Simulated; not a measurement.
## AlAs wire along [110], 36 atoms a period, H-terminated: bands under strain

What gap, if any, does the AlAs wire along [110], 36 atoms a period, H-terminated have, and how does it change under strain?

Program: an electronic-structure code. Level of theory: DFT PBE, plane waves, PAW; relaxation of a wire's period; PAW set soft_1, in the first sound run; inputs show where later runs differ. Results are calculated unless marked as measured.

## (1) Set-up

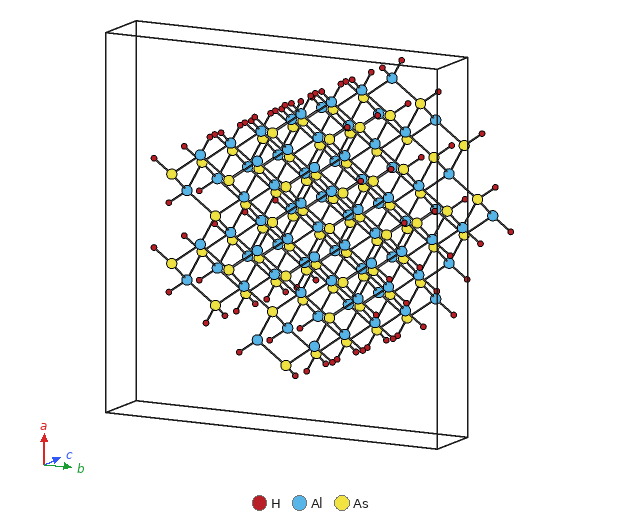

Start, viewed at a slant to the c axis; hydrogen red, aluminium blue, arsenic yellow. 1×1×4 cells are drawn. Some periodic images of atoms are drawn too.

The cell holds 56 atoms: 20 H, 18 Al and 18 As. Its edges and angles: a = 24.359 Å, b = 23.545 Å, c = 4.052 Å, α = 90.0°, β = 90.0°, γ = 90.0°. Vacuum lies along a and b. The structure's axis is c.

## (2) Relaxing the period

Band widths follow the bond lengths, so the wire is relaxed first. The atoms and the third cell vector are free; the box across stays fixed as vacuum. A Fermi-Dirac smearing is set since the result may be a metal. The pressure printed is a third of the stress's trace over the whole box, vacuum included; only the stress along the axis is relaxed.

File input.yaml:

```yaml
crystal:
  lattice:
    - [24.359, 0.0, 0.0]
    - [0.0, 23.545, 0.0]
    - [0.0, 0.0, 4.0517218562]
  atoms:
    - { symbol: H, position: [0.197912599, 0.402530592, 0.0] }
    - { symbol: Al, position: [0.235124304, 0.456975257, 0.0] }
    - { symbol: As, position: [0.411547802, 0.198848997, 0.0] }
    - { symbol: As, position: [0.411547802, 0.37093317, 0.0] }
    - { symbol: H, position: [0.448285473, 0.145097895, 0.0] }
    - { symbol: Al, position: [0.470355635, 0.284891083, 0.0] }
    - { symbol: Al, position: [0.470355635, 0.456975257, 0.0] }
    - { symbol: As, position: [0.646779134, 0.198848997, 0.0] }
    - { symbol: As, position: [0.646779134, 0.37093317, 0.0] }
    - { symbol: H, position: [0.683516804, 0.145097895, 0.0] }
    - { symbol: Al, position: [0.705586967, 0.284891083, 0.0] }
    - { symbol: Al, position: [0.705586967, 0.456975257, 0.0] }
    - { symbol: H, position: [0.860414337, 0.543017343, 0.183616083] }
    - { symbol: H, position: [0.257194466, 0.284891083, 0.187646451] }
    - { symbol: H, position: [0.1395788, 0.543017343, 0.312353549] }
    - { symbol: H, position: [0.742798672, 0.284891083, 0.316383917] }
    - { symbol: As, position: [0.293932137, 0.284891083, 0.5] }
    - { symbol: As, position: [0.293932137, 0.62905943, 0.5] }
    - { symbol: As, position: [0.293932137, 0.456975257, 0.5] }
    - { symbol: H, position: [0.315528264, 0.144404332, 0.5] }
    - { symbol: H, position: [0.315528264, 0.769546181, 0.5] }
    - { symbol: Al, position: [0.35273997, 0.198848997, 0.5] }
    - { symbol: Al, position: [0.35273997, 0.37093317, 0.5] }
    - { symbol: Al, position: [0.35273997, 0.543017343, 0.5] }
    - { symbol: Al, position: [0.35273997, 0.715101516, 0.5] }
    - { symbol: As, position: [0.529163468, 0.284891083, 0.5] }
    - { symbol: As, position: [0.529163468, 0.62905943, 0.5] }
    - { symbol: As, position: [0.529163468, 0.456975257, 0.5] }
    - { symbol: As, position: [0.529163468, 0.801143603, 0.5] }
    - { symbol: H, position: [0.550759596, 0.144404332, 0.5] }
    - { symbol: H, position: [0.565901139, 0.854894705, 0.5] }
    - { symbol: Al, position: [0.587971301, 0.198848997, 0.5] }
    - { symbol: Al, position: [0.587971301, 0.37093317, 0.5] }
    - { symbol: Al, position: [0.587971301, 0.543017343, 0.5] }
    - { symbol: Al, position: [0.587971301, 0.715101516, 0.5] }
    - { symbol: As, position: [0.764394799, 0.62905943, 0.5] }
    - { symbol: As, position: [0.764394799, 0.456975257, 0.5] }
    - { symbol: H, position: [0.80113247, 0.682810532, 0.5] }
    - { symbol: H, position: [0.80113247, 0.403224154, 0.5] }
    - { symbol: Al, position: [0.823202632, 0.543017343, 0.5] }
    - { symbol: H, position: [0.742798672, 0.284891083, 0.683616083] }
    - { symbol: H, position: [0.1395788, 0.543017343, 0.687646451] }
    - { symbol: H, position: [0.257194466, 0.284891083, 0.812353549] }
    - { symbol: H, position: [0.860414337, 0.543017343, 0.816383917] }
    - { symbol: As, position: [0.176316471, 0.543017343, 0.0] }
    - { symbol: H, position: [0.197912599, 0.683504094, 0.0] }
    - { symbol: Al, position: [0.235124304, 0.62905943, 0.0] }
    - { symbol: As, position: [0.411547802, 0.543017343, 0.0] }
    - { symbol: As, position: [0.411547802, 0.715101516, 0.0] }
    - { symbol: H, position: [0.43314393, 0.855588268, 0.0] }
    - { symbol: Al, position: [0.470355635, 0.62905943, 0.0] }
    - { symbol: Al, position: [0.470355635, 0.801143603, 0.0] }
    - { symbol: As, position: [0.646779134, 0.543017343, 0.0] }
    - { symbol: As, position: [0.646779134, 0.715101516, 0.0] }
    - { symbol: H, position: [0.683516804, 0.768852618, 0.0] }
    - { symbol: Al, position: [0.705586967, 0.62905943, 0.0] }
kpoints:
  mp_grid: { grid: [1, 1, 20] }
scf:
  occupations: { method: fermi_dirac, width: 0.05 }
hamiltonian:
  xc: pbe
  pseudopotentials: { kind: paw, paw: { folder: soft_1 } }
relax:
  cell: { fix: [a, b, alpha, beta, gamma] }
  max_steps: 45
  f_tol: 0.03
```

Run with:

```bash
$ dft run input.yaml --threads 16 --pin off --max-ram 61440MiB --backend cuda --events-out ev --progress --plain --runs-dir out --max-vram 78GiB
```

Numbers of over 12 decimals in the logs are rounded to 6 here.

What it wrote:

```text
Engine: dft, aarch64-unknown-linux-gnu
Pseudopotentials: kind: paw
Pseudopotential: H, paw, valence charge 1, recommended cutoff 420 eV (normal), soft_1/H.paw
Pseudopotential: Al, paw, valence charge 3, recommended cutoff 420 eV (normal), soft_1/Al.paw
Pseudopotential: As, paw, valence charge 15, recommended cutoff 420 eV (normal), soft_1/As.paw
Functional definition: PBE
  parameter kappa = 0.804
  parameter beta = 0.066725
  exchange = pbe_x(kappa = kappa, mu = beta*pi^2/3)
  correlation = pbe_c(beta = beta)
[...]
Crystal: 56 atoms, lattice volume = 2323.795 Å³
Basis set: ecut = 420 eV, 45407 PW (Γ), exchange–correlation on 360×320×60 points (8 copies of the dense FFT grid, shifted against one another)
Bands: 228, of which v1, the nominal top of the filled ones, is band 172 counted from 1 (171 counted from 0)
Symmetry: 2 space group operations
Space group: Pm (ITA 6), of the structure as read, at distance tolerance 1.3e-4 Å
k-points: 11 of 20
Non-local potential: H, projectors of the file, l = 0: 2, l = 1: 1
Non-local potential: Al, projectors of the file, l = 0: 2, l = 1: 2, l = 2: 1
Non-local potential: As, projectors of the file, l = 0: 2, l = 1: 2, l = 2: 3, l = 3: 1
PAW form: soft (Blöchl's): semilocal exchange-correlation on the pseudo side does not see the compensation charge
PAW one-centre angular grid: H, 110 points (default); XC on 64 Gauss nodes
PAW one-centre angular grid: Al, 110 points (default); XC on 64 Gauss nodes
PAW one-centre angular grid: As, 590 points (default); XC on 64 Gauss nodes
Initial density: superposition of atomic densities (neutral atoms: chi_scale 0, normalization atom)
Initial wavefunctions: pseudopotential atomic-orbital guess
[...]
Functional: x = pbe(κ = 0.804, μ = 0.219515), c = pbe(β = 0.066725)
SCF iter   1: F=—  HF=-97421.058478 eV  |F-HF|=—  |Δ(HF+E_count)|=         —  Δρ=3.56e-2  dr2=3.59e1  ethr=3.10e-3  ⟨swp⟩=7.0  Hψ=11059  notcnv=0  defer=12
preconditioner: auto → Resta (q_TF=auto, 1.984 Å⁻¹)  ε∞=2.2  [insulator: Δε(μ)=2.342 eV  Ē_g=9.198 eV  σ=0.050 eV  W_gap=1.00  n_scr=318 (ndim 8)  ℏωp=9.9 eV  f_vac=0.508  D(μ)=0.00/eV (n_scr^D=0)  ε∞_Penn≈2.2  vacuum switching on, ρ_ref=6.1e-3 e/Å³]
SCF iter   2: F=—  HF=-97411.941490 eV  |F-HF|=—  |Δ(HF+E_count)|=    9.12e0  Δρ=1.57e-2  dr2=7.87e0  ethr=3.10e-3  ⟨swp⟩=3.0  Hψ=3687  notcnv=0  defer=548
preconditioner: auto → LDOS  [insulator: Δε(μ)=0.148 eV  Ē_g=8.909 eV  σ=0.050 eV  W_gap=0.63  n_scr=318 (ndim 8)  ℏωp=9.9 eV  f_vac=0.517  D(μ)=2.45/eV (n_scr^D=8)  ε∞_Penn≈2.2  β→1.0]
SCF iter   3: F=—  HF=-97412.069511 eV  |F-HF|=—  |Δ(HF+E_count)|=   1.28e-1  Δρ=7.26e-3  dr2=1.08e1  ethr=2.29e-3  ⟨swp⟩=3.3  Hψ=3889  notcnv=0  defer=467
[...]
SCF iter  18: F=-97410.107760 eV  HF=-97410.107760 eV  |F-HF|=1.59e-7  |Δ(HF+E_count)|=   9.26e-8  Δρ=1.12e-6  dr2=4.09e-8  ethr=2.91e-11  ⟨swp⟩=4.0  Hψ=7133  notcnv=0
SCF 1 converged in 18 iterations: F = -97410.107760 eV  dr2 = 4.09e-8
  greatest PAW one-centre occupation: 0.999 electrons in one spin orbital (limit 2), on the As atom at site 16 (counted from 0), in its partial waves of l = 2
relax step   1: F+E_penalty+E_count = -97410.10776001 eV  Δ(F+E_penalty+E_count) = +0.000e0 eV  max|allowed force component| = 1.059e0 eV/Å  Δτ_max = 0.0000 Å  P = +0.340 GPa  Ω = 2323.795 Å³  fix = [a, b, alpha, beta, gamma]  reactions: a +0.090, b +0.075 GPa; gamma +0.015 GPa/rad  (18 SCF iters, dr2 threshold 1.00e-7 eV, accepted)
[...]
Crystal: 56 atoms, lattice volume = 2375.943 Å³
Basis set: ecut = 420 eV, 46315 PW (Γ), exchange–correlation on 360×320×60 points (8 copies of the dense FFT grid, shifted against one another)
[...]
iter 1 solved again at ethr=4.19e-4 eV; its pass at ethr=3.10e-3 eV (dr2=1.44e0 eV) is discarded
[...]
SCF iter   8: F=-97411.406112 eV  HF=-97411.406111 eV  |F-HF|=1.40e-6  |Δ(HF+E_count)|=   5.02e-6  Δρ=8.33e-6  dr2=3.06e-6  ethr=1.63e-9  ⟨swp⟩=4.5  Hψ=7494  notcnv=0
SCF 2 converged in 8 iterations: F = -97411.406112 eV  dr2 = 3.06e-6
  greatest PAW one-centre occupation: 0.999 electrons in one spin orbital (limit 2), on the As atom at site 44 (counted from 0), in its partial waves of l = 2
relax step   2: F+E_penalty+E_count = -97411.40611237 eV  Δ(F+E_penalty+E_count) = -1.298e0 eV  max|allowed force component| = 5.541e-1 eV/Å  Δτ_max = 0.1947 Å  P = -0.097 GPa  Ω = 2375.943 Å³  energy of the carried Pulay correction = -6.526e-3 eV  fix = [a, b, alpha, beta, gamma]  reactions: a -0.243, b +0.039 GPa; gamma +0.098 GPa/rad  (8 SCF iters, dr2 threshold 5.60e-6 eV, accepted)
[...]
relax step   3: F+E_penalty+E_count = -97411.52657899 eV  Δ(F+E_penalty+E_count) = -1.205e-1 eV  max|allowed force component| = 3.339e-1 eV/Å  Δτ_max = 0.1327 Å  P = -0.057 GPa  Ω = 2386.817 Å³  energy of the carried Pulay correction = -7.869e-3 eV  fix = [a, b, alpha, beta, gamma]  reactions: a -0.073, b -0.016 GPa; gamma -0.000 GPa/rad  (7 SCF iters, dr2 threshold 5.60e-6 eV, accepted)
[...]
relax step   4: F+E_penalty+E_count = -97411.54362397 eV  Δ(F+E_penalty+E_count) = -1.704e-2 eV  max|allowed force component| = 1.229e-1 eV/Å  Δτ_max = 0.0993 Å  P = +0.017 GPa  Ω = 2380.614 Å³  energy of the carried Pulay correction = -7.104e-3 eV  fix = [a, b, alpha, beta, gamma]  reactions: a -0.006, b +0.006 GPa; gamma -0.001 GPa/rad  (7 SCF iters, dr2 threshold 5.60e-6 eV, accepted)
[...]
relax step   5: F+E_penalty+E_count = -97411.54942101 eV  Δ(F+E_penalty+E_count) = -5.797e-3 eV  max|allowed force component| = 7.330e-2 eV/Å  Δτ_max = 0.0346 Å  P = -0.012 GPa  Ω = 2387.636 Å³  energy of the carried Pulay correction = -7.970e-3 eV  fix = [a, b, alpha, beta, gamma]  reactions: a -0.003, b -0.013 GPa; gamma +0.006 GPa/rad  (7 SCF iters, dr2 threshold 9.45e-7 eV, accepted)
[...]
relax step   6: F+E_penalty+E_count = -97411.55333670 eV  Δ(F+E_penalty+E_count) = -3.916e-3 eV  max|allowed force component| = 4.377e-2 eV/Å  Δτ_max = 0.0352 Å  P = -0.003 GPa  Ω = 2382.467 Å³  energy of the carried Pulay correction = -7.332e-3 eV  fix = [a, b, alpha, beta, gamma]  reactions: a -0.015, b -0.013 GPa; gamma -0.001 GPa/rad  (7 SCF iters, dr2 threshold 3.36e-7 eV, accepted)
[...]
relax step   7: F+E_penalty+E_count = -97411.55433565 eV  Δ(F+E_penalty+E_count) = -9.990e-4 eV  max|allowed force component| = 7.225e-3 eV/Å  Δτ_max = 0.0123 Å  P = -0.006 GPa  Ω = 2384.576 Å³  energy of the carried Pulay correction = -7.593e-3 eV  fix = [a, b, alpha, beta, gamma]  reactions: a -0.012, b -0.007 GPa; gamma -0.001 GPa/rad  (7 SCF iters, dr2 threshold 1.20e-7 eV, accepted)
[...]
relax step   8: F+E_penalty+E_count = -97411.56355040 eV  Δ(F+E_penalty+E_count) = -9.215e-3 eV  max|allowed force component| = 7.214e-3 eV/Å  Δτ_max = 0.0000 Å  P = -0.002 GPa  Ω = 2384.576 Å³  fix = [a, b, alpha, beta, gamma]  reactions: a -0.010, b -0.005 GPa; gamma -0.001 GPa/rad  stress off target by 8.91e-3 GPa on what of the cell is left free  SCF on the basis re-selected at this cell (its energy is not comparable with the rows above)  (7 SCF iters)
[...]
--- Relaxed structure (7 steps of the walk, 7 accepted, 1 SCFs on fresh bases) ---
  F+E_penalty+E_count = -97411.56355040 eV   max|allowed force component| = 7.214e-3 eV/Å   (the final SCF, on the basis selected at the relaxed cell)
  cell:  # Å, volume = 2384.5760 Å³
    - [24.359, 0, 0.0]
    - [0, 23.545, 0.0]
    - [0.0, 0.0, 4.157699]
  atoms:
    - { symbol: H, position: [0.200518, 0.394977, 0] }
    - { symbol: Al, position: [0.238678, 0.450088, 0] }
    - { symbol: As, position: [0.410127, 0.203212, 0] }
    - { symbol: As, position: [0.413115, 0.372142, 0] }
    - { symbol: H, position: [0.447523, 0.151473, 0] }
    - { symbol: Al, position: [0.474124, 0.287103, 0] }
    - { symbol: Al, position: [0.471476, 0.459864, 0] }
    - { symbol: As, position: [0.642242, 0.205461, 0] }
    - { symbol: As, position: [0.644686, 0.368227, 0] }
    - { symbol: H, position: [0.675307, 0.150439, 0] }
    - { symbol: Al, position: [0.711977, 0.285276, 0] }
    - { symbol: Al, position: [0.701524, 0.454317, 0] }
    - { symbol: H, position: [0.865412, 0.540222, 0.184430] }
    - { symbol: H, position: [0.263099, 0.285643, 0.229845] }
    - { symbol: H, position: [0.146072, 0.541424, 0.270352] }
    - { symbol: H, position: [0.747155, 0.286931, 0.313095] }
    - { symbol: As, position: [0.304939, 0.284925, 0.5] }
    - { symbol: As, position: [0.294634, 0.631743, 0.5] }
    - { symbol: As, position: [0.295091, 0.459305, 0.5] }
    - { symbol: H, position: [0.312978, 0.137775, 0.5] }
    - { symbol: H, position: [0.314246, 0.775296, 0.5] }
    - { symbol: Al, position: [0.354301, 0.189929, 0.5] }
    - { symbol: Al, position: [0.357517, 0.377757, 0.5] }
    - { symbol: Al, position: [0.353481, 0.546623, 0.5] }
    - { symbol: Al, position: [0.352188, 0.720198, 0.5] }
    - { symbol: As, position: [0.529400, 0.284837, 0.5] }
    - { symbol: As, position: [0.526591, 0.628618, 0.5] }
    - { symbol: As, position: [0.528061, 0.456987, 0.5] }
    - { symbol: As, position: [0.523741, 0.797557, 0.5] }
    - { symbol: H, position: [0.545929, 0.141120, 0.5] }
    - { symbol: H, position: [0.562070, 0.848668, 0.5] }
    - { symbol: Al, position: [0.585900, 0.195136, 0.5] }
    - { symbol: Al, position: [0.588900, 0.371050, 0.5] }
    - { symbol: Al, position: [0.586480, 0.543124, 0.5] }
    - { symbol: Al, position: [0.584622, 0.714154, 0.5] }
    - { symbol: As, position: [0.761452, 0.620296, 0.5] }
    - { symbol: As, position: [0.758264, 0.461577, 0.5] }
    - { symbol: H, position: [0.793646, 0.675786, 0.5] }
    - { symbol: H, position: [0.789029, 0.405286, 0.5] }
    - { symbol: Al, position: [0.831088, 0.538497, 0.5] }
    - { symbol: H, position: [0.747155, 0.286931, 0.686905] }
    - { symbol: H, position: [0.146072, 0.541424, 0.729648] }
    - { symbol: H, position: [0.263099, 0.285643, 0.770155] }
    - { symbol: H, position: [0.865412, 0.540222, 0.815570] }
    - { symbol: As, position: [0.187926, 0.543104, 0] }
    - { symbol: H, position: [0.193888, 0.687892, 0] }
    - { symbol: Al, position: [0.238031, 0.638184, 0] }
    - { symbol: As, position: [0.410724, 0.544635, 0] }
    - { symbol: As, position: [0.410256, 0.716774, 0] }
    - { symbol: H, position: [0.432711, 0.863196, 0] }
    - { symbol: Al, position: [0.468710, 0.631806, 0] }
    - { symbol: Al, position: [0.465753, 0.804921, 0] }
    - { symbol: As, position: [0.643687, 0.542196, 0] }
    - { symbol: As, position: [0.641982, 0.709272, 0] }
    - { symbol: H, position: [0.677430, 0.762567, 0] }
    - { symbol: Al, position: [0.705166, 0.625479, 0] }
```

Elapsed: 22 s, on 1 × NVIDIA GB200 with 16 threads of Arm Neoverse V2, shared host; peak memory 1.6 GiB.

Step by step:

| step | energy less that of the first step (eV) | largest force component (eV/Å) | pressure (GPa) | volume (Å³) |
| --- | --- | --- | --- | --- |
| 1 | 0.0000 | 1.0594 | 0.34 | 2323.79 |
| 2 | -1.2984 | 0.5541 | -0.10 | 2375.94 |
| 3 | -1.4188 | 0.3339 | -0.06 | 2386.82 |
| 4 | -1.4359 | 0.1229 | 0.02 | 2380.61 |
| 5 | -1.4417 | 0.0733 | -0.01 | 2387.64 |
| 6 | -1.4456 | 0.0438 | 0.00 | 2382.47 |
| 7 | -1.4466 | 0.0072 | -0.01 | 2384.58 |
| 8 | -1.4558 | 0.0072 | 0.00 | 2384.58 |

The log counts 1 steps on a newly chosen plane-wave basis, not all of them marked here; energy and pressure can jump at such steps.

The run keeps the 2 symmetry operations that it works with, so distortions that break them were not tested.

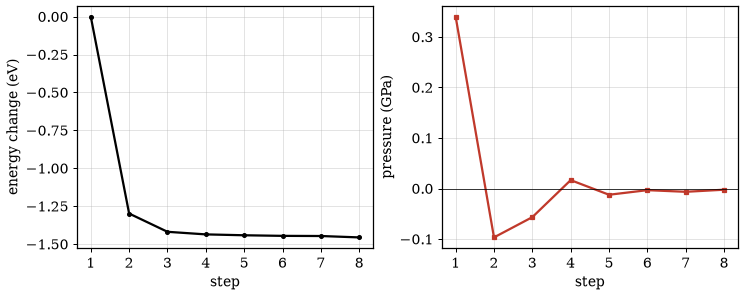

Energy and pressure along the relaxation.

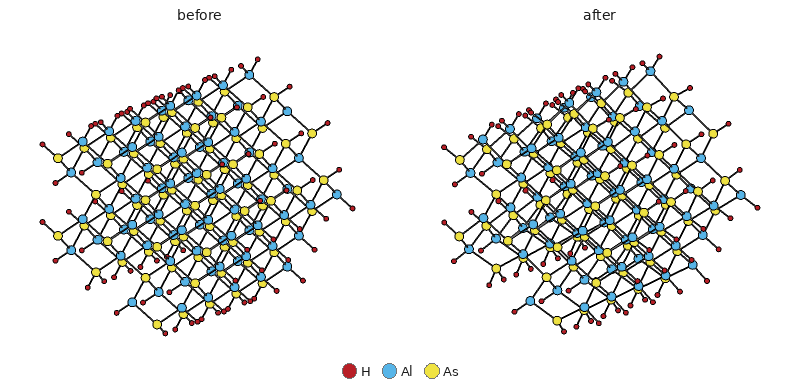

Before and after, at one scale.

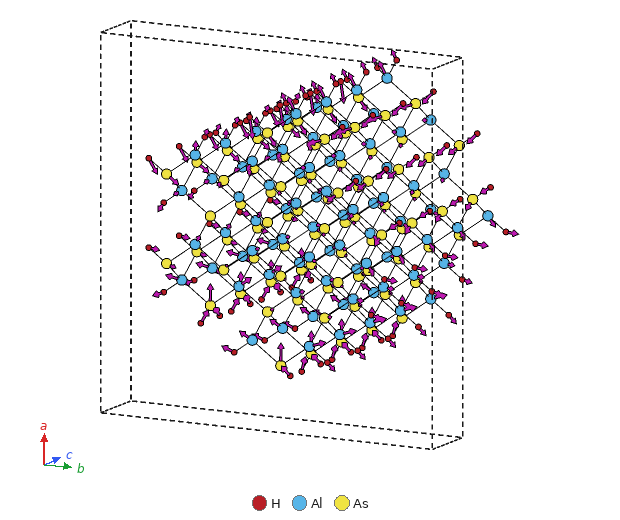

Displacements in the relaxation, exaggerated, measured against the changing cell; the longest in the cell stands for 0.30 Å. 1×1×4 cells are drawn. Some periodic images of atoms are drawn too.

```
cell as run  before  after  change
      c (Å)   4.052  4.158  +2.6 %
```

The atoms that moved most (Å, along periodic axes as changes of fractional coordinates times the final cell, across vacuum about the mean position):

```csv
atom,dx,dy,dz,length
H39,-0.295,0.049,0.000,0.299
As45,0.283,0.002,0.000,0.283
As17,0.268,0.001,0.000,0.268
H38,-0.182,-0.165,0.000,0.246
H42,0.158,-0.038,0.175,0.239
H15,0.158,-0.038,-0.175,0.239
H10,-0.200,0.126,0.000,0.236
H14,0.144,0.018,0.175,0.228
```

This step gave:

```
energy at zero smearing    : -97411.5627 eV
cell length along the wire : 4.158 Å
```

The cell's length comes to 4.158 Å with spin left out.

(Continued in part 2 of 2.)

[Logs are printed without paths, hosts, clocks, repeated set-up lines and the standing remarks that a program may print on its own settings, such as how far it seeks lower states.]

[Hosts, paths, dates, database ids (printed as entryN), source tags and the programs' standing remarks are cut or masked in the printed files.]
